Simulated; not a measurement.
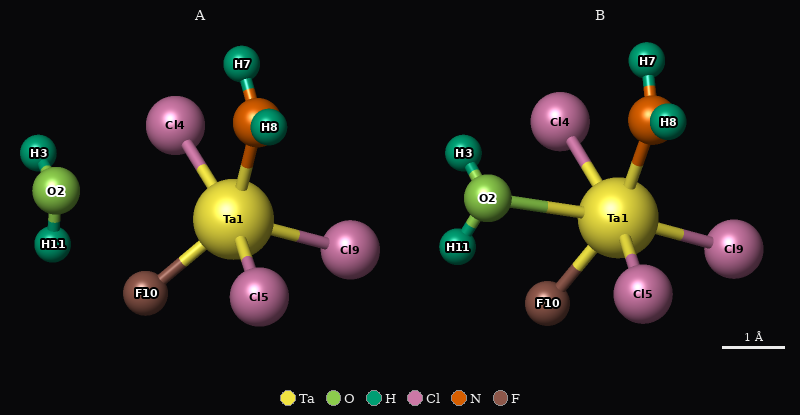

Two geometries of TaNH$_{4}$OCl$_{3}$F, drawn at one scale. One is the start of a relaxation, the other its converged end. Style: ball-and-stick. Shown at a tilt.

Level of theory: RKS PBE/def2-SVP. Set-up: no spin polarisation; force threshold 0.03 eV/Å; at most 50 steps.

### Which of the two is the end point?

Structure B is the relaxed one. The run was meant to prepare an end point of a later path (reaction) calculation, from a guessed geometry; whether the relaxed structure still is that end point isn't judged here. The largest move after the best rigid fit is that of the O atom, 0.57 Å. By element the largest moves are O 0.57 Å, H 0.41 Å, Cl 0.30 Å, Ta 0.27 Å, F 0.24 Å, N 0.10 Å. Among the contacts that change: O–Ta 3.209 → 2.369 Å, H–Ta 3.422 → 2.784 Å, H–Ta 3.099 → 2.755 Å, Cl–Ta 2.361 → 2.387 Å. New bonds form, among them: O–Ta (3.21 → 2.37 Å). Among the angles between lasting bonds that change: N–Ta–F 140.6° → 158.8°, Cl–Ta–F 112.0° → 98.2°, N–Ta–Cl 107.4° → 103.0°. The energy falls by 36.9 kJ/mol in 10 accepted moves (11 points after the start). Largest force component: 0.63 eV/Å at the start, 0.02 eV/Å at the end. The line search rejected the trial step at point 6 of the run, counted from 0. The run took 39 s on 4 threads of Arm Neoverse V1, on a shared host, peak memory 0.25 GiB.
